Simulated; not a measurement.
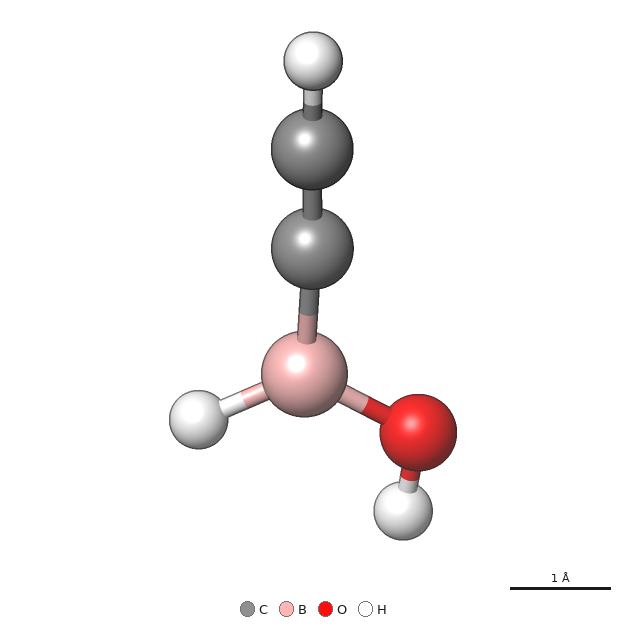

The geometry was computed by an optimisation with PBE0-D4/def2-TZVP. No frequency run is at hand to confirm it as a minimum.

Description:

The molecule is C₂H₃BO. This geometry has Cs symmetry. All atoms lie on one plane. Coordination: 2 C linear; 1 B trigonal planar; 1 O bent.

Run time: the PBE0-D4/def2-TZVP run behind this (7 atoms in its input) took 16 s of wall time on 2 threads of Arm Neoverse V1. The host was shared, so the time is rough. The program was a development build.
